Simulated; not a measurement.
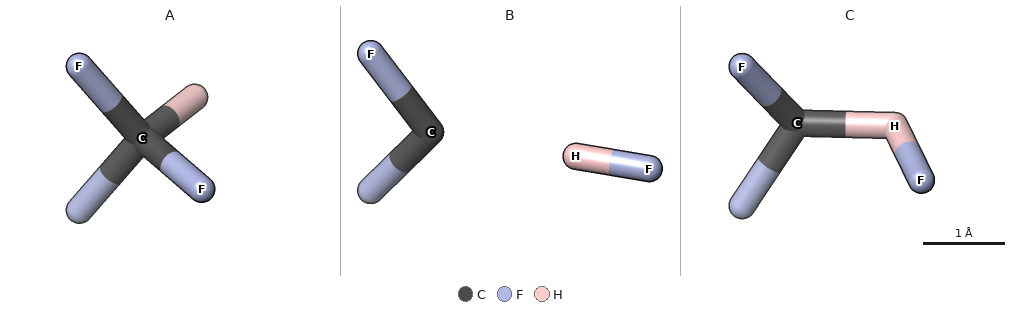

Three geometries of CHF$_{3}$: a saddle point and the two minima that it joins, in shuffled order. Style: stick. Shown at a tilt. Sticks join atoms that are closer than about 1.2 times the sum of their covalent radii (a little more with hydrogen).

Stationary points at PBE0-D4/def2-TZVP, single-point energies with CCSD(T)/CBS, CCSD(T), wB97M-V (def2-TZVPP where no basis is named). The energies are electronic, without zero-point or thermal terms, and both ends are the minima reached downhill from the saddle, with any fragments still in contact. CCSD(T)/CBS stands for a frozen-core estimate: MP2 correlation extrapolated from def2-TZVPP and def2-QZVPP, CCSD(T) minus MP2 from the smaller set.

### Which frame is the transition state, what reaction does it lead through, and what barrier is to be expected?

Frame C is the saddle point. Counted by bonded pieces, B holds CF₂ + HF and A holds CHF₃. From B over the saddle to A, bonds form: C–H (1.87 → 1.21 → 1.09 Å), C–F (2.82 → 1.97 → 1.33 Å). A bond breaks: F–H (0.94 → 1.23 → 2.00 Å). The saddle has one imaginary mode, 1226i cm⁻¹. With CCSD(T)/CBS the barrier is 24.6 kcal/mol from B and 77.2 kcal/mol from A, and A lies 52.6 kcal/mol below B.

```tsv
level	barrier from B (kcal/mol)	barrier from A (kcal/mol)	A less B (kcal/mol)
CCSD(T)/CBS	24.6	77.2	−52.6
CCSD(T)	25.3	78.4	−53.1
wB97M-V	22.7	75.9	−53.2
```

Against CCSD(T)/CBS, CCSD(T) comes closest on the barrier from B (+0.6 kcal/mol) and wB97M-V misses most (−1.9 kcal/mol).

Wall time of the runs with 5 atoms in the input, where recorded: wB97M-V/def2-TZVPP (3 runs), 2.8 to 3.9 s each; CCSD(T)/def2-TZVPP (3 runs), 9.5 to 19 s each; PBE0-D4/def2-TZVP vibrational analysis (3 runs), 24 to 35 s each. They ran on 2 threads (processor not recorded). Launch command: `dft run in.yaml --threads 2 --pin off --events-out ev --progress --plain --max-ram 4352MiB`. The times give a sense of scale, and aren't a controlled comparison. The program was a development build.
